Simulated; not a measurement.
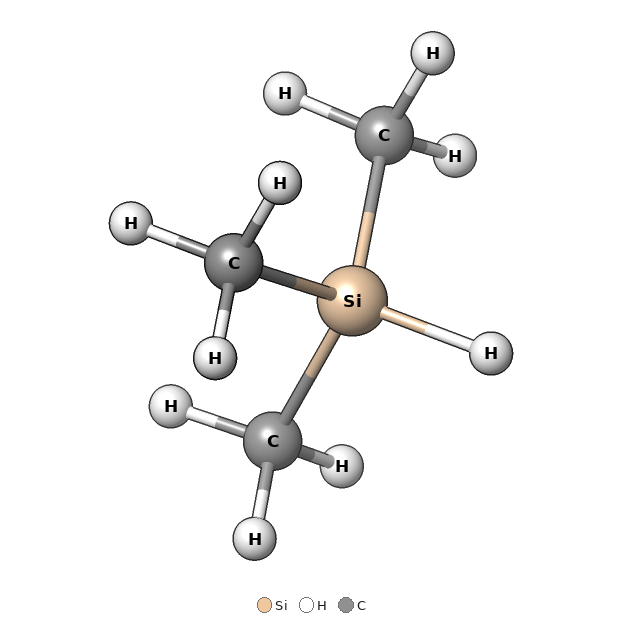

The computed structure is the end point of a PBE0-D4/def2-TZVP optimisation. Properties computed with RKS PBE0-D4/def2-TZVPP.

Predict the main results.

The species is C₃H₁₀Si.
- HOMO energy (Kohn–Sham orbital): −8.54 eV
- LUMO energy (Kohn–Sham orbital): 1.11 eV
- HOMO–LUMO gap: 9.64 eV
- dispersion correction: −21.1 kJ/mol

The PBE0-D4/def2-TZVPP run behind this (14 atoms in its input) took 4.1 s on 5 threads of AMD EPYC 7R13. The host was shared, so the time is rough. The program was a development build.
